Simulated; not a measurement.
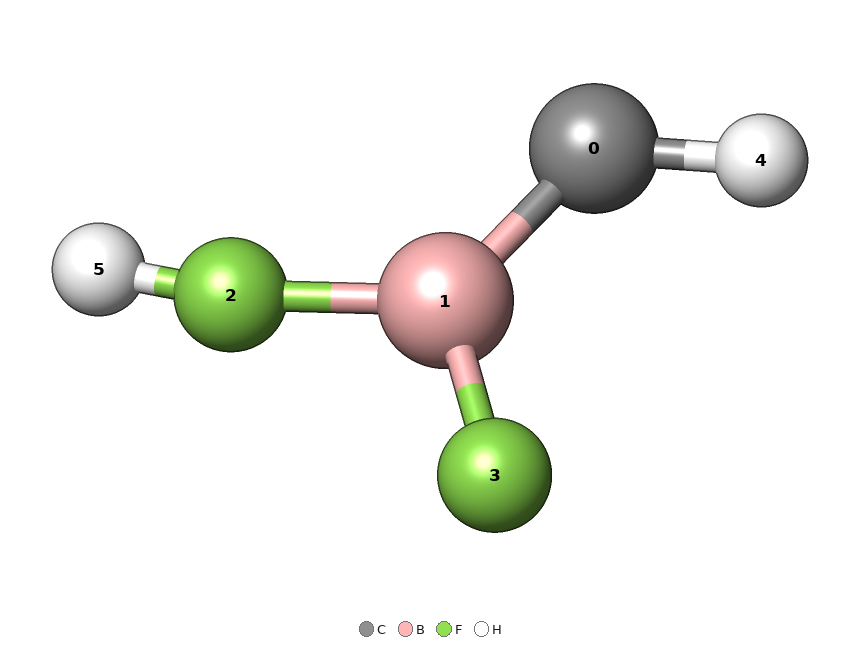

The picture shows the input geometry. Atoms are numbered from 0, in the order of the input.

Input file:

```yaml
crystal:
  periodic: [false, false, false]
  atoms:
    - {symbol: C, position_ang: [-0.426493, 0.626393, -0.249351]}
    - {symbol: B, position_ang: [0.347970, -0.511116, 0.203437]}
    - {symbol: F, position_ang: [0.373345, -1.002522, 1.499945]}
    - {symbol: F, position_ang: [1.182882, -1.283319, -0.590090]}
    - {symbol: H, position_ang: [-0.410007, 0.971221, -1.281053]}
    - {symbol: H, position_ang: [0.205546, -1.209220, 2.370128]}
basis:
  gaussian: {orbitals: def2-SVPD}
total_charge: -1
hamiltonian: {xc: pbe, dispersion: d4}
relax: {f_tol: 0.03, max_steps: 250}
```

It was started with:

```sh
dft run in.yaml --threads 2 --pin off --events-out ev --progress --plain --max-ram 4352MiB
```

Output (its end):

```
mean field -7167.71866627 eV, -263.4088025312 hartree, gradient 1.8e-5 eV, S^2 0.000000; 1 other end points of the search recorded, 0 dependent functions left out
the calculation of the forces begins
reference -7167.71870885 eV, -263.4088040961 hartree; 16, 16 occupied and 86, 86 virtual orbitals, 826 factors
Total energy: -7167.80212605 eV, -263.4118696217 hartree
Atom 0 at    -0.117033     0.140150    -0.022282 Å, force    -0.002413    -0.001035     0.003878 eV/Å
Atom 1 at     0.701376    -0.717909    -0.676874 Å, force     0.009413    -0.008355    -0.005548 eV/Å
Atom 2 at    -0.045115    -0.738739     2.427490 Å, force     0.001100     0.008598    -0.010995 eV/Å
Atom 3 at     1.546454    -1.682151    -1.095869 Å, force    -0.024209     0.028641     0.010651 eV/Å
Atom 4 at    -0.780477     1.003665    -0.048761 Å, force     0.020892    -0.022319    -0.003682 eV/Å
Atom 5 at    -0.031961    -0.413580     1.369312 Å, force    -0.004783    -0.005531     0.005696 eV/Å
Dipole moment:     0.309919    -0.237214    -0.524121 e Å
```

A run of the calculation behind this (6 atoms in its input) took 32 s (wall time) on 2 threads of Arm Neoverse V2. The host was shared with other jobs. The program was a development build.
